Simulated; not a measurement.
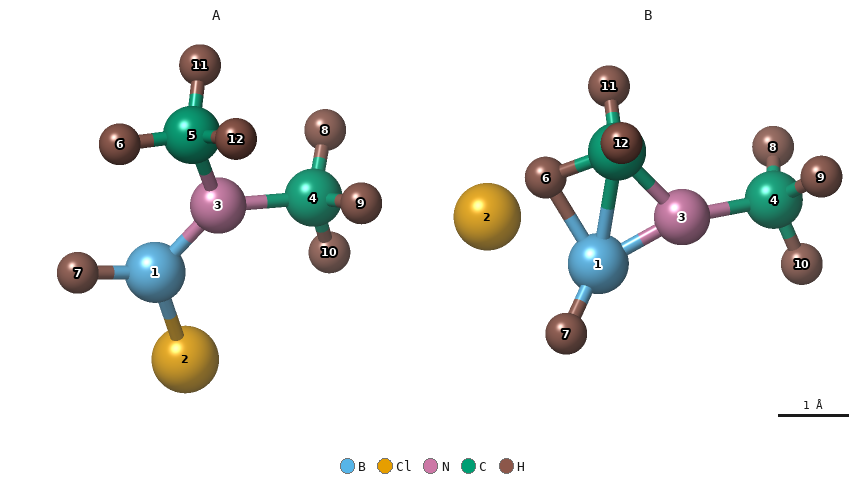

Two geometries of C$_{2}$H$_{7}$BClN (started from a transition state, displaced along its imaginary mode), drawn at one scale. One is the start of a relaxation, the other its converged end. Style: ball-and-stick. Shown at a tilt.

The calculation used an electronic-structure code, RKS PBE0-D4/def2-TZVP. (force threshold 0.005 eV/Å; at most 200 steps)

Which geometry has the lower energy?

Answer. Structure A is the relaxed one. The largest move after the best rigid fit is that of Cl2, 2.79 Å. Largest moves by element: Cl 2.79 Å, H 1.29 Å, B 0.51 Å, N 0.51 Å, C 0.41 Å. Among the contacts that change: Cl2–H6 1.894 → 4.309 Å, B1–H6 1.467 → 2.538 Å, B1–C5 1.766 → 2.464 Å, B1–Cl2 2.212 → 1.772 Å. New bonds form, among them: B1–Cl2 (2.21 → 1.77 Å). Bonds break, among them: B1–H6 (1.47 → 2.54 Å). Among the angles between lasting bonds that change: B1–N3–C5 77.2° → 121.0°, B1–N3–C4 149.6° → 125.6°, H6–C5–H11 89.3° → 108.7°. Among other motions, groups turn about B1–N3 by about 105°. The energy falls by 297.9 kJ/mol in 21 accepted moves (22 points after the start). The largest force component goes from 1.1 to 0.0015 eV/Å. The line search rejected the trial step at point 16 of the run, counted from 0.

Timing: the PBE0-D4/def2-TZVP run behind this (12 atoms in its input) needed 34 s of wall time on 8 threads of Arm Neoverse V2. Command: `dft run in.yaml --threads 8 --pin off --events-out ev --progress --plain --max-ram 19148MiB`. The host was shared, so the time is rough. The program was a development build.
